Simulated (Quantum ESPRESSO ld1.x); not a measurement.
System: Lr³⁺ (Z = 103, 100 electrons), configuration [Rn] 5f13 6d1 (5f5/2: 6, 5f7/2: 7, 6d3/2: 1). The calculation used Quantum ESPRESSO ld1.x 7.5 at this level: Dirac Kohn-Sham, LDA (Slater exchange, VWN5 correlation), spin-unpolarised, spherical densities, point nucleus.

```
 &input
    zed=103.0,
    iswitch=1,
    rel=2,
    dft='SLA-VWN',
    config='[Rn] 5f13 6d1',
    rel_dist='energy',
    verbosity='high',
    lsmall=.true.,
    prefix='ld1',
    max_out_wfc=37,
    file_charge='ld1.rho',
 /
```

Wanted: the large and small radial components of the 6d5/2 spinor.

The spinor has κ = −3: the large component has l = 2 and 3 radial nodes (r = 0.135, 0.351 and 0.866 bohr), the small one has l = 3. The small component carries 0.012 % of the norm; ⟨r⟩ = 2.21 bohr and the eigenvalue is −25.1 eV.

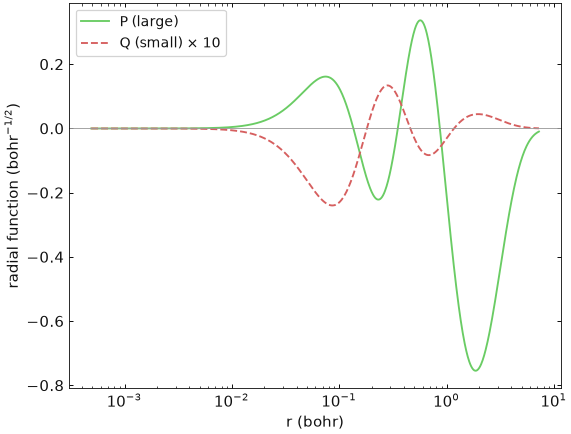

Run time: the run behind this took 1 s (wall time) on one thread (processor not recorded).
